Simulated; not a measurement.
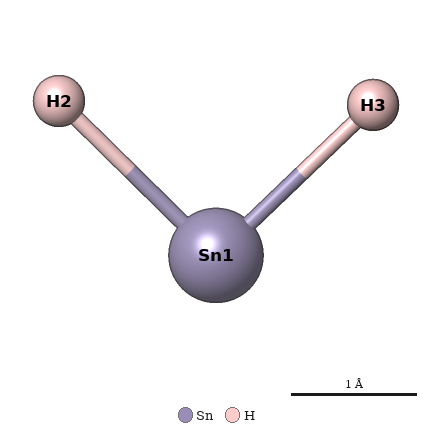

Orthographic view. Distant atoms are faded towards the background colour. Computed geometry: PBE0-D4/def2-TZVP optimisation.

Write a Z-matrix (Å, degrees) in the order of the atom numbers, with these reference atoms: 2 to 1; 3 to 1, 2.

```
Sn 
H    1   1.772
H    1   1.772   2    90.5
```

Timing: the PBE0-D4/def2-TZVP relaxation behind this (3 atoms in its input) took 1.9 s of wall time on 2 threads (processor not recorded). The program was a development build.
